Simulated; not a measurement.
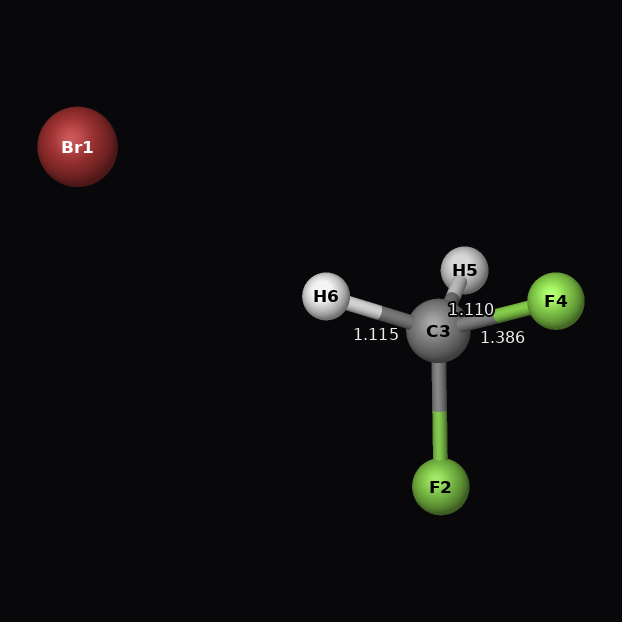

Bond lengths are marked in Å; every bond is drawn as one stick. State: charge −1, singlet. The geometry was computed by an optimisation with PBE-D4/def2-SVPD. No frequency run is at hand to confirm it as a minimum.

> Assign a bond order to each marked bond.

C3–F4 single; C3–H5 single; C3–H6 single. This is one Lewis structure.

> Write the SMILES.

FCF.[Br-]

Cost: the calculation behind this (6 atoms in its input) took 5.5 s of wall time on 4 threads of AMD EPYC 9R45. The host was shared with other jobs. The program was a development build.
